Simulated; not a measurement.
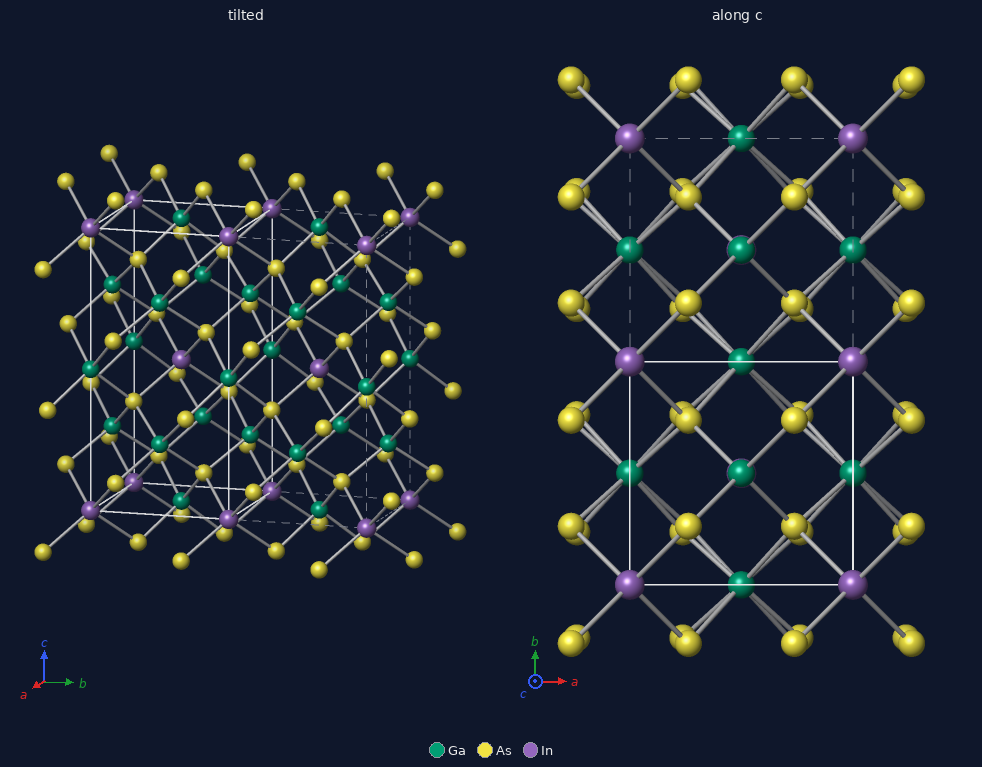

The image is a ball-and-stick drawing of a crystal, viewed slightly off an axis and along the c axis. The conventional unit cell (solid box) is repeated to 1×2×1 cells. Some neighbours outside the box are added.

InGa$_{3}$As$_{4}$, space group I-42m (No. 121), a = 5.78 Å, b = 5.78 Å, c = 11.54 Å, α = 90.00°, β = 90.00°, γ = 90.00°.

The calculation: unnamed code, difference of finished runs, DFT, r2SCAN, plane waves, PAW, with E_cut = 500 eV.

What is the electronic character?

Answer. A semiconductor at this level, with a gap of 0.63 eV.

The cell started as a structure type filled with these elements by a generator (whether the compound takes this form wasn't checked). Earlier steps of the study may have refined or changed the cell and positions. A calculation with the program used it as input.
